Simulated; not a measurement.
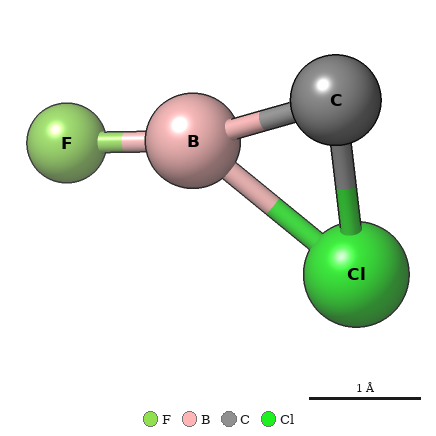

Depth is shown by fading: the farther an atom, the more it takes the colour of the background. The species has charge +1 and is a spin singlet. Computed geometry: PBE-D4/def2-SVP optimisation. No frequency run is at hand to confirm it as a minimum. Masses are those of the most abundant isotopes; constants are for the rigid equilibrium geometry.

### Classify the rotor and give the rotational constants (cm⁻¹).

An asymmetric top (Cs): A = 0.561, B = 0.150, C = 0.118 cm⁻¹. Ray's parameter κ is −0.86, close to the prolate limit.

The calculation behind this (4 atoms in its input) took 12 s of wall time on 2 threads of AMD EPYC 9R45. The host was shared with other jobs. The program was a development build.
